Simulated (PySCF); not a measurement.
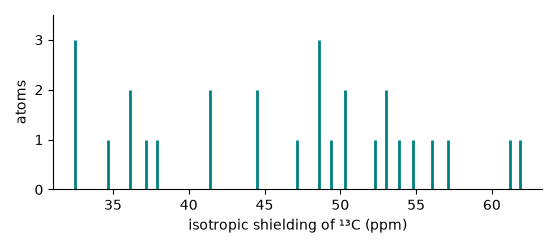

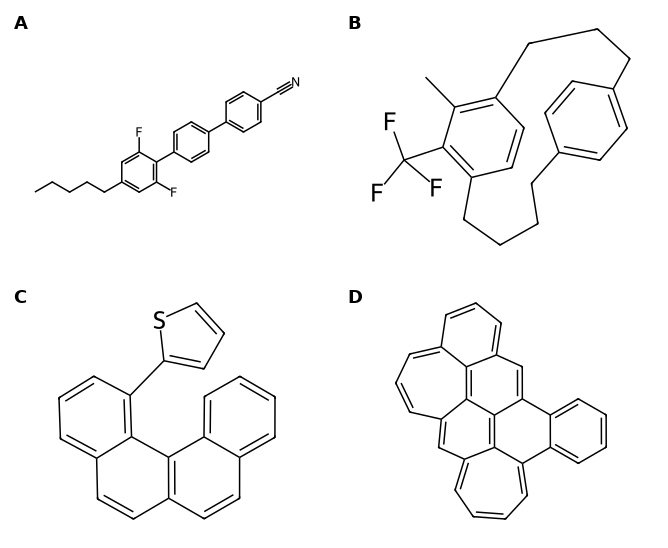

The sticks are computed shieldings of one of the molecules, for one fixed geometry (GFN2-xTB) with near-equal lines merged to their mean. Low shielding means a high chemical shift. Method: GIAO PBE0/pcSseg-1 NMR shielding, non-relativistic, gas phase (PySCF 2.14.0).

Match the spectrum to a structure.

Answer. D, `c1cc2cccc3cc4ccccc5c6ccccc6c6cc(c1)c2c3c6c45`. Its 28 C atoms give lines at 32.5 (3 atoms), 34.7, 36.1 (2 atoms), 37.2, 37.9, 41.4 (2 atoms), 44.5 (2 atoms), 47.2, 48.6 (3 atoms), 49.4, 50.3 (2 atoms), 52.3, 53.0 (2 atoms), 53.9, 54.8, 56.0, 57.1, 61.2, 61.8 ppm.

Run times: 4 timed runs behind this (PBE0/pcSseg-1 NMR shielding; inputs of 37 to 48 atoms) took 43 s to 2.7 min of wall time each, on 2 threads of various Arm Neoverse and Intel Xeon processors. The hosts were shared, so the times are rough.
